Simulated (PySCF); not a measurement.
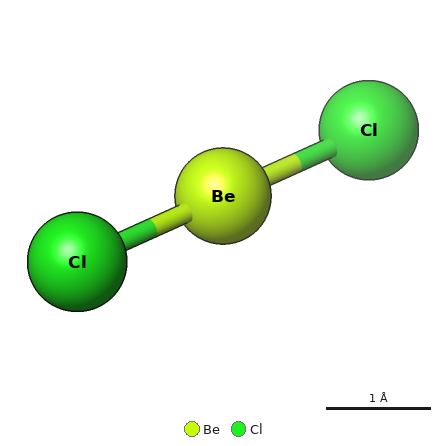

Atoms fade into the background with distance from the viewer. The geometry was computed by an optimisation with PBE0-D3(BJ)/def2-SVP. No frequency run is at hand to confirm it as a minimum. Masses are those of the most abundant isotopes; constants are for the rigid equilibrium geometry.

> What kind of rotor is it, and what are its rotational constants in MHz?

A linear rotor (D∞h) with B = 2212 MHz.

The PBE0-D3(BJ)/def2-SVP geometry optimisation behind this (3 atoms in its input) took 2.8 s of wall time on one thread (processor not recorded).
